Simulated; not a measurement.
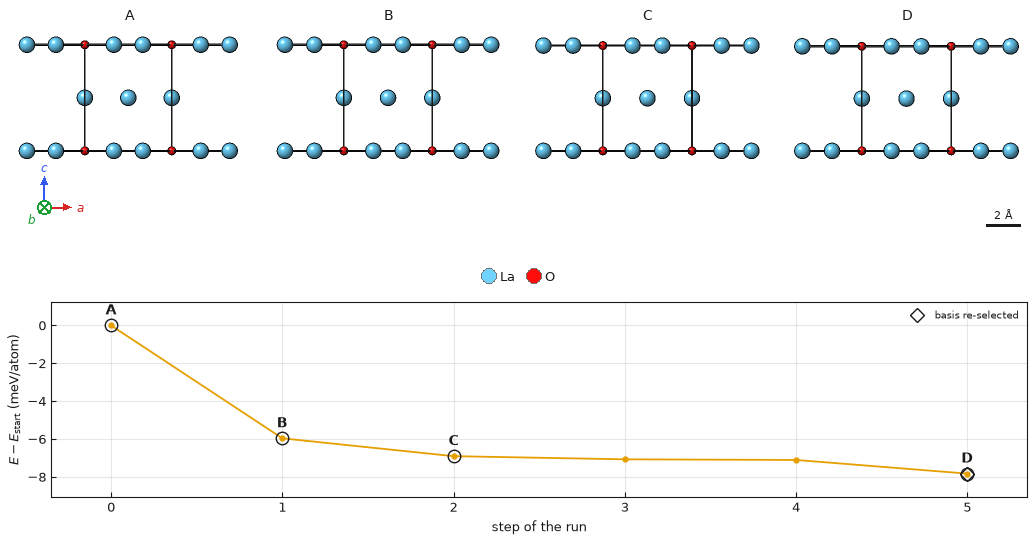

Frames of a relaxation of solid La5O (a generated structure, set up in P6/mmm), marked on the history of the run. A ball-and-stick model of the cell of the calculation, seen along the b axis.

Computed with DFT PBE, scalar-relativistic, plane waves, PAW.

The input:
```yaml
crystal:
  lattice:
    - [5.9928354234, 0.0, 0.0]
    - [-2.9964177117, 5.1899477174, 0.0]
    - [0.0, 0.0, 6.3381715704]
  atoms:
    - { symbol: La, position: [0.3333333333, 0.6666666667, 0.0] }
    - { symbol: La, position: [0.6666666667, 0.3333333333, 0.0] }
    - { symbol: La, position: [0.5, 0.0, 0.5] }
    - { symbol: La, position: [0.5, 0.5, 0.5] }
    - { symbol: La, position: [0.0, 0.5, 0.5] }
    - { symbol: O, position: [0.0, 0.0, 0.0] }
basis:
  ecutwfc: 420
kpoints:
  mp_grid: { grid: [6, 6, 6] }
hamiltonian:
  xc: pbe
scf:
  occupations: { method: gaussian, width: 0.1 }
output:
  forces: true
  stress: true
  eigenvalues: true
  write_density: true
  write_potential: true
  elf: true
  volumetric_format: npy
relax:
  adjacent_minimum: "off"
  f_tol: 0.01
  max_steps: 80
  cell: { stress_tol: 0.05 }
```

Command:
```bash
dft run input.yaml --threads 1 --pin off --max-ram 2560MiB --backend cpu --events-out ev --progress --plain --runs-dir out
```

Q: What happens along the run?

A: After 4 accepted moves (5 points after the start) the energy has fallen by 7.8 meV per atom. All forces vanish by symmetry, so only the cell relaxes. The pressure goes from 1.02 to 0.03 GPa. At 1 point the geometry stayed and the basis and grid were re-selected for the new cell (energy shift of 0.7 meV per atom at most each time). The atoms keep their places relative to the cell (all moves are under 0.005 Å). The drawn cell changes as follows: a = b 5.993 → 6.157 Å (+2.7 %), c 6.338 → 6.245 Å (−1.5 %); the volume changes by +4.0 %. Among the contacts that change: La1–O6 3.460 → 3.555 Å, La1–La2 3.460 → 3.555 Å, La3–La4 2.996 → 3.078 Å, La1–La3 3.611 → 3.593 Å. The space group stays P6/mmm (No. 191). Cost: 4.1 min on 1 thread of Intel(R) Xeon(R) Processor @ 2.50GHz (Skylake/Cascade Lake), on a shared host, peak memory 0.57 GiB. Energy changes below include the shifts from bases selected anew. From step 0 to 1: volume +3.4 %, energy −6.0 meV per atom. From step 1 to 2: volume +0.9 %, energy −0.9 meV per atom. From step 2 to 5: volume −0.4 %, energy −0.9 meV per atom.

Limits of the set-up: without a dispersion correction the spacing of layers or molecules that only dispersion holds together is unreliable.
